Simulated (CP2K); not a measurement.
# r2SCAN/aug-cc-pVDZ run of Si2H6 (disilane)

Aim: the energy change on altering one bond length of Si2H6 (disilane) at r2SCAN/aug-cc-pVDZ, from 2 runs. 

Program for the calculation: CP2K 2026.2.

### Step 1. The molecule

Si2H6 has 8 atoms, charge 0, and is taken as a singlet. SMILES: `[SiH3][SiH3]`. The coordinates come from a PBE0-D4/def2-TZVP relaxation.

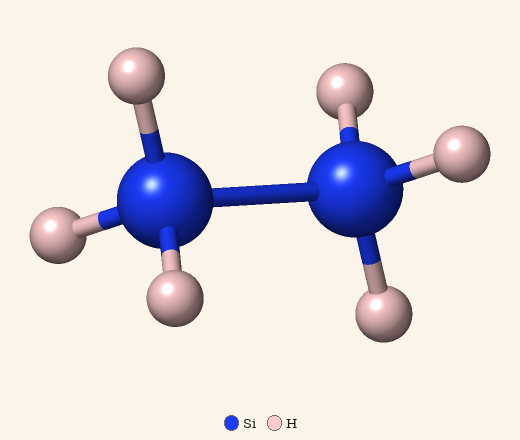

The structure, seen from a chosen angle (silicon blue, hydrogen pink).

### Step 2. A single-point energy at r2SCAN/aug-cc-pVDZ

File molecule.xyz:

```xyz
8

Si    -0.340500     0.490200    -1.004900
Si     0.363500    -0.504400     0.991000
H      0.833900     0.948200    -1.794900
H     -1.112900    -0.483900    -1.821900
H     -1.208000     1.664100    -0.717900
H      1.139000     0.468600     1.806300
H      1.228100    -1.680500     0.704000
H     -0.811000    -0.959200     1.782600
```

File molecule.inp:

```
&GLOBAL
 PROJECT molecule
 RUN_TYPE ENERGY
 PRINT_LEVEL MEDIUM
&END GLOBAL

&FORCE_EVAL
 METHOD QUICKSTEP
 &DFT
  BASIS_SET_FILE_NAME ./aug_cc_pvdz.basis
  POTENTIAL_FILE_NAME POTENTIAL
  &QS
   METHOD GAPW
   EPS_DEFAULT 1.0E-10
  &END QS
  &MGRID
   CUTOFF 280
   REL_CUTOFF 50
   NGRIDS 4
  &END MGRID
  &POISSON
   PERIODIC NONE
   POISSON_SOLVER MULTIPOLE
  &END POISSON
  &SCF
   SCF_GUESS ATOMIC
   EPS_SCF 1.0E-07
   MAX_SCF 100
   ADDED_MOS 3
   &DIAGONALIZATION
    ALGORITHM STANDARD
   &END DIAGONALIZATION
   &MIXING
    METHOD BROYDEN_MIXING
    ALPHA 0.4
    NBUFFER 4
   &END MIXING
  &END SCF
  &XC
   &XC_FUNCTIONAL
    &MGGA_X_R2SCAN
    &END MGGA_X_R2SCAN
    &MGGA_C_R2SCAN
    &END MGGA_C_R2SCAN
   &END XC_FUNCTIONAL
  &END XC
  &PRINT
   &MOMENTS
    PERIODIC F
    REFERENCE COM
    MAX_MOMENT 1
   &END MOMENTS
   &MO ON
    ENERGIES T
    OCCUPATION_NUMBERS T
    NDIGITS 6
    &EACH
     QS_SCF 0
    &END EACH
    ADD_LAST NUMERIC
   &END MO
   &LOWDIN ON
   &END LOWDIN
   &HIRSHFELD OFF
   &END HIRSHFELD
  &END PRINT
 &END DFT
 &SUBSYS
  &CELL
   ABC 11 11.9 12.2
   PERIODIC NONE
  &END CELL
  &TOPOLOGY
   COORD_FILE_NAME molecule.xyz
   COORD_FILE_FORMAT XYZ
   &CENTER_COORDINATES
   &END CENTER_COORDINATES
  &END TOPOLOGY
  &KIND Si
   BASIS_SET aug-cc-pVDZ
   POTENTIAL ALL
   LEBEDEV_GRID 194
   RADIAL_GRID 100
  &END KIND
  &KIND H
   BASIS_SET aug-cc-pVDZ
   POTENTIAL ALL
   LEBEDEV_GRID 194
   RADIAL_GRID 100
  &END KIND
 &END SUBSYS
&END FORCE_EVAL
```

On the command line:

```bash
$ OMP_NUM_THREADS=1 cp2k.psmp -i molecule.inp > molecule.out 2>&1
```

Output:

```text
CP2K| version string:                                       CP2K version 2026.2
[...]
 GLOBAL| Method name                                                        CP2K
[...]
 GLOBAL| Run type                                                         ENERGY
[...]
 DFT| Spin restricted Kohn-Sham (RKS) calculation                            RKS
 DFT| Multiplicity                                                             1
[...]
 DFT| Charge                                                                   0
[...]
 FUNCTIONAL| MGGA_X_R2SCAN:
[...]
 FUNCTIONAL| MGGA_C_R2SCAN:
[...]
 QS| Method:                                                                GAPW
[...]
 QS| Density cutoff [a.u.]:                                                140.0
[...]
 QS| Relative density cutoff [a.u.]:                                        25.0
[...]
                             - Atoms:                                          8
[...]
                             - Spherical basis functions:                    108
[...]
 Number of electrons:                                                         34
[...]
     1 NoMix/Diag. 0.40E+00    2.6     0.88645917      -582.4879200584 -5.82E+02
[...]
    35 Broy./Diag. 0.40E+00    2.9     0.00000007      -582.5063417150  8.82E-09
  *** SCF run converged in    35 steps ***
[...]
  Overlap energy of the core charge distribution:               0.00000017976547
  Self energy of the core charge distribution:               -259.78365824267144
  Core Hamiltonian energy:                                   -320.91360265871731
  Hartree energy:                                              66.53249176933409
  Exchange-correlation energy:                                 -9.80177605522403
[...]
                     Mulliken Population Analysis
 #  Atom  Element  Kind  Atomic population                           Net charge
       1     Si       1         14.671627                             -0.671627
       2     Si       1         14.671594                             -0.671594
       3     H        2          0.776128                              0.223872
       4     H        2          0.775332                              0.224668
       5     H        2          0.776931                              0.223069
       6     H        2          0.775289                              0.224711
       7     H        2          0.777031                              0.222969
       8     H        2          0.776069                              0.223931
 # Total charge                             34.000000                 -0.000000
[...]
  Dipole moment [Debye]
    X= -0.9333094E-04 Y=  0.7704049E-04 Z=  0.1596448E-03  Total=      0.0002003
 ENERGY| Total FORCE_EVAL ( QS ) energy [hartree]           -582.506341715013718
[...]
```

It took 1.7 min on 1 thread of Arm Neoverse V1, shared host; peak memory 1.2 GiB.

### Step 3. The distorted shape, same level

File qs.inp:

```
&GLOBAL
  PROJECT qs
  RUN_TYPE ENERGY
  PRINT_LEVEL MEDIUM
&END GLOBAL
&FORCE_EVAL
  METHOD Quickstep
  &DFT
    BASIS_SET_FILE_NAME ./aug_cc_pvdz.basis
    POTENTIAL_FILE_NAME POTENTIAL
    CHARGE 0
    MULTIPLICITY 1
    &QS
      METHOD GAPW
      EPS_DEFAULT 1.0E-10
    &END QS
    &MGRID
      CUTOFF 280
      REL_CUTOFF 50
      NGRIDS 4
    &END MGRID
    ! cluster boundary conditions
    &POISSON
      PERIODIC NONE
      POISSON_SOLVER MULTIPOLE
    &END POISSON
    ! self-consistent field
    &SCF
      SCF_GUESS ATOMIC
      EPS_SCF 1.0E-07
      MAX_SCF 100
      ADDED_MOS 10
      &DIAGONALIZATION
        ALGORITHM STANDARD
      &END DIAGONALIZATION
      &MIXING
        METHOD PULAY_MIXING
        ALPHA 0.4
        NBUFFER 8
      &END MIXING
    &END SCF
    &XC
      &XC_FUNCTIONAL
        &MGGA_X_R2SCAN
        &END MGGA_X_R2SCAN
        &MGGA_C_R2SCAN
        &END MGGA_C_R2SCAN
      &END XC_FUNCTIONAL
    &END XC
    ! extra output
    &PRINT
      &MOMENTS
        PERIODIC F
        REFERENCE COM
        MAX_MOMENT 1
      &END MOMENTS
      &MO ON
        ENERGIES T
        OCCUPATION_NUMBERS T
        NDIGITS 6
        &EACH
          QS_SCF 0
        &END EACH
        ADD_LAST NUMERIC
      &END MO
      &LOWDIN ON
      &END LOWDIN
      &HIRSHFELD OFF
      &END HIRSHFELD
      &MO_MOLDEN ON
        NDIGITS 8
      &END MO_MOLDEN
    &END PRINT
  &END DFT
  &SUBSYS
    &CELL
      ABC [angstrom] 11.3 12.3 12.2
      PERIODIC NONE
    &END CELL
    &COORD
      Si    -0.080242     0.138019    -1.091003
      Si     0.623758    -0.856581     0.904897
      H      1.094158     0.596019    -1.881003
      H     -0.852642    -0.836081    -1.908003
      H     -1.208000     1.664100    -0.717900
      H      1.399258     0.116419     1.720197
      H      1.488358    -2.032681     0.617897
      H     -0.550742    -1.311381     1.696497
    &END COORD
    &TOPOLOGY
      &CENTER_COORDINATES
      &END CENTER_COORDINATES
    &END TOPOLOGY
    &KIND Si
      BASIS_SET aug-cc-pVDZ
      POTENTIAL ALL
      LEBEDEV_GRID 194
      RADIAL_GRID 100
    &END KIND
    &KIND H
      BASIS_SET aug-cc-pVDZ
      POTENTIAL ALL
      LEBEDEV_GRID 194
      RADIAL_GRID 100
    &END KIND
  &END SUBSYS
&END FORCE_EVAL
```

On the command line:

```bash
$ OMP_NUM_THREADS=1 cp2k.psmp qs.inp > qs.out
```

Output:

```text
CP2K| version string:                                       CP2K version 2026.2
[...]
 GLOBAL| Method name                                                        CP2K
[...]
 GLOBAL| Run type                                                         ENERGY
[...]
 DFT| Spin restricted Kohn-Sham (RKS) calculation                            RKS
 DFT| Multiplicity                                                             1
[...]
 DFT| Charge                                                                   0
[...]
 FUNCTIONAL| MGGA_X_R2SCAN:
[...]
 FUNCTIONAL| MGGA_C_R2SCAN:
[...]
 QS| Method:                                                                GAPW
[...]
 QS| Density cutoff [a.u.]:                                                140.0
[...]
 QS| Relative density cutoff [a.u.]:                                        25.0
[...]
                             - Atoms:                                          8
[...]
                             - Spherical basis functions:                    108
[...]
 Number of electrons:                                                         34
[...]
     1 NoMix/Diag. 0.40E+00    2.6     0.91004153      -582.4015753935 -5.82E+02
[...]
    30 Pulay/Diag. 0.40E+00    3.0     0.00000004      -582.4718783625 -1.35E-09
  *** SCF run converged in    30 steps ***
[...]
  Overlap energy of the core charge distribution:               0.00000014981023
  Self energy of the core charge distribution:               -259.78365824267144
  Core Hamiltonian energy:                                   -321.07771423342490
  Hartree energy:                                              66.69605531782082
  Exchange-correlation energy:                                 -9.72591180418216
[...]
                     Mulliken Population Analysis
 #  Atom  Element  Kind  Atomic population                           Net charge
       1     Si       1         14.464461                             -0.464461
       2     Si       1         14.619214                             -0.619214
       3     H        2          0.759992                              0.240008
       4     H        2          0.759160                              0.240840
       5     H        2          1.054725                             -0.054725
       6     H        2          0.779056                              0.220944
       7     H        2          0.783993                              0.216007
       8     H        2          0.779399                              0.220601
 # Total charge                             34.000000                 -0.000000
[...]
  Dipole moment [Debye]
    X=  0.4029902E+00 Y= -0.5448998E+00 Z= -0.1531840E-01  Total=      0.6779023
 ENERGY| Total FORCE_EVAL ( QS ) energy [hartree]           -582.471878362517145
[...]
```

Wall time 89 s (1 thread of Arm Neoverse V1, shared host); peak memory 1.4 GiB.

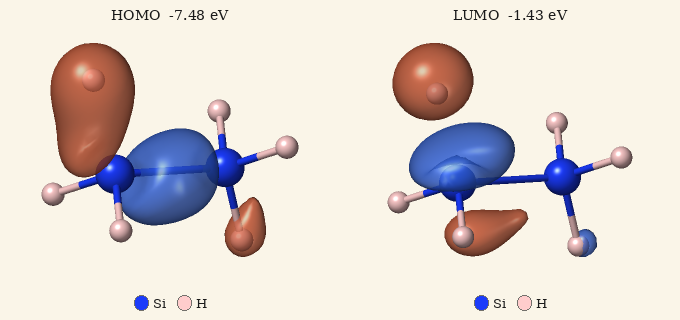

Frontier orbitals of this run, surfaces at ±0.2 Å^-3/2.

### Step 4. Outcome

At r2SCAN/aug-cc-pVDZ:

| quantity | value |
| --- | --- |
| first shape: total energy | -582.50634 Eh |
| first shape: dipole moment | 0.00 D |
| first shape: HOMO energy | -7.54 eV |
| first shape: LUMO energy | -0.15 eV |
| first shape: HOMO–LUMO gap | 7.39 eV |
| distorted shape: total energy | -582.47188 Eh |
| distorted shape: dipole moment | 0.68 D |
| distorted shape: HOMO energy | -7.48 eV |
| distorted shape: LUMO energy | -1.43 eV |
| distorted shape: HOMO–LUMO gap | 6.05 eV |
| energy change with the Si1–H5 bond stretched from 1.488 to 1.934 Å | 0.938 eV |

What this shows: With the Si1–H5 bond stretched from 1.488 to 1.934 Å the energy rises by 0.94 eV (90.5 kJ/mol). The first shape isn't relaxed at this level, so the change isn't measured from a minimum.
